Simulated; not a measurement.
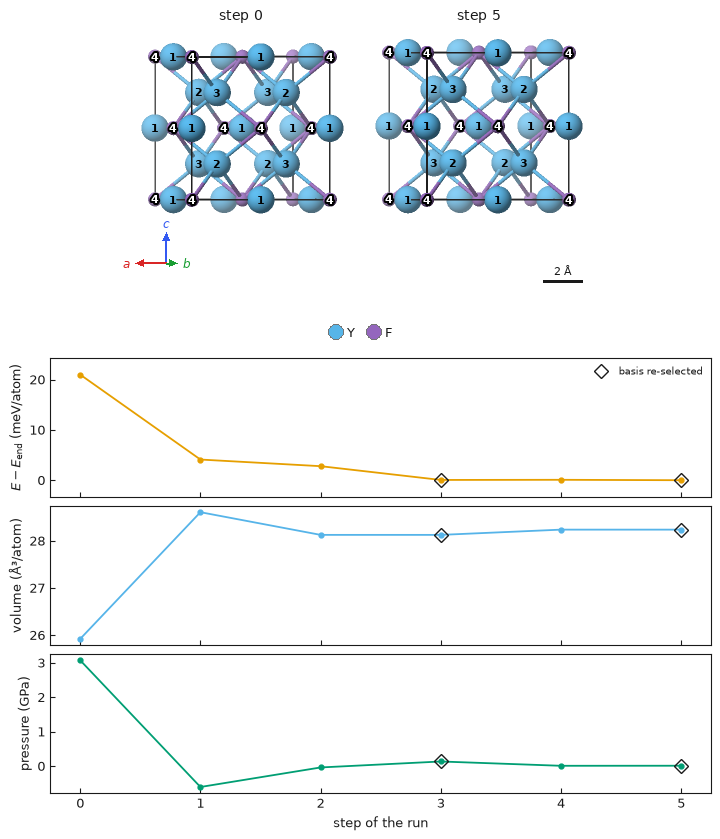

First and last geometry of a relaxation of crystalline Y₃F (built on the BiF3 (D0_3)_225 type), with the history of the run. A ball-and-stick model of the conventional cell (4 times the calculation's cell), seen from a free direction. Lengths and directions refer to the drawn axes.

The calculation used DFT PBE, scalar-relativistic, plane waves, PAW; settings changed.

Input
```yaml
crystal:
  lattice:
    - [0.0, 3.7286619876, 3.7286619876]
    - [3.7286619876, 0.0, 3.7286619876]
    - [3.7286619876, 3.7286619876, 0.0]
  atoms:
    - { symbol: "Y", position: [0.5, 0.5, 0.5] }
    - { symbol: "Y", position: [0.25, 0.25, 0.25] }
    - { symbol: "Y", position: [0.75, 0.75, 0.75] }
    - { symbol: F, position: [0.0, 0.0, 0.0] }
basis:
  ecutwfc: 420
kpoints:
  mp_grid: { grid: [12, 12, 12] }
hamiltonian:
  xc: pbe
scf:
  occupations: { method: gaussian, width: 0.1 }
  n_extra_bands: 8
output:
  forces: true
  eigenvalues: true
  stress: true
relax:
  adjacent_minimum: "off"
  f_tol: 0.01
  max_steps: 80
  cell: { stress_tol: 0.05 }
```

Run as
```bash
dft run input.yaml --threads 1 --pin off --max-ram 2560MiB --backend cpu --events-out ev --progress --plain --runs-dir out
```

Read the history and describe the run.

It converged. No atom moves by more than 0.005 Å relative to the cell. The drawn cell changes as follows: a = b = c 7.457 → 7.673 Å (+2.9 %); the volume changes by +8.9 %. Some distances before and after: Y2–F4 3.229 → 3.323 Å, Y1–Y2 3.229 → 3.323 Å. The space group stays Fm-3m (No. 225). Over 3 accepted moves (5 points after the start) the energy falls by 21.0 meV per atom. All forces vanish by symmetry, so only the cell relaxes. The pressure goes from 3.07 to 0.01 GPa. At 2 points the geometry stayed and the basis and grid were re-selected for the new cell (energy shift of 2.7 meV per atom at most each time).

Cost: the run behind this (4 atoms in its input) took 32 s of wall time on one thread of Intel Xeon 6975P-C (Granite Rapids), with a peak memory of 0.57 GiB. The host was shared, and the program was a development build.
